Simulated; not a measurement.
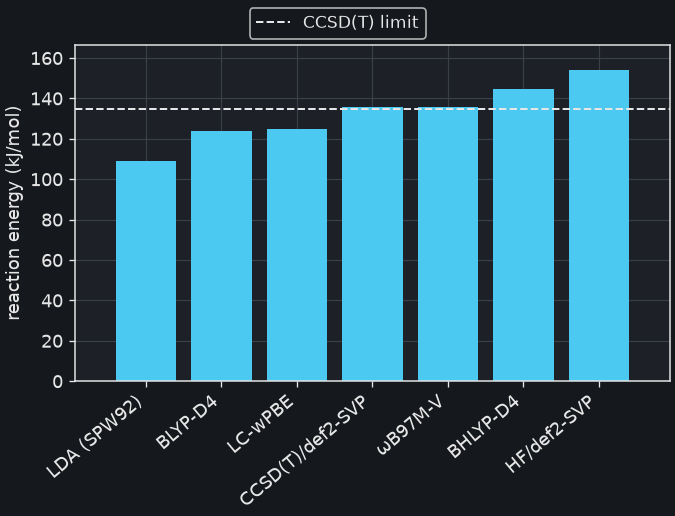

Electronic reaction energy of Si₂H₄OClF (F[SiH](Cl)O[SiH3]) → Si₂H₄OClF (O[SiH](F)[SiH2]Cl) (SMILES in brackets) at several levels (functionals in def2-TZVPP unless a basis is named), isolated molecules at PBE0-D4 triple-zeta geometries, minima by their frequencies, no zero-point or thermal terms. The line is frozen-core CCSD(T) at the basis limit (MP2 extrapolated from triple and quadruple zeta, plus CCSD(T) less MP2 in a smaller set). No dispersion term is added to LC-wPBE. The distance of CCSD(T)/def2-SVP and HF/def2-SVP to the limit includes basis error.

Q: Which level comes closest to the line (CCSD(T) limit), and which misses most?

A: Closest CCSD(T)/def2-SVP (135.5 kJ/mol), against 134.7 kJ/mol; farthest LDA (SPW92) (109.2 kJ/mol).

Q: Give the values.

A:
| level | kJ/mol | less CCSD(T) limit |
| --- | --- | --- |
| LDA (SPW92) | 109.2 | −25.5 |
| BLYP-D4 | 123.7 | −11.0 |
| LC-wPBE | 124.8 | −9.9 |
| CCSD(T)/def2-SVP | 135.5 | 0.8 |
| ωB97M-V | 135.8 | 1.1 |
| BHLYP-D4 | 144.8 | 10.1 |
| HF/def2-SVP | 154.0 | 19.3 |
| CCSD(T) limit | 134.7 | 0.0 |

Known limits of this run: one conformer of each flexible molecule.
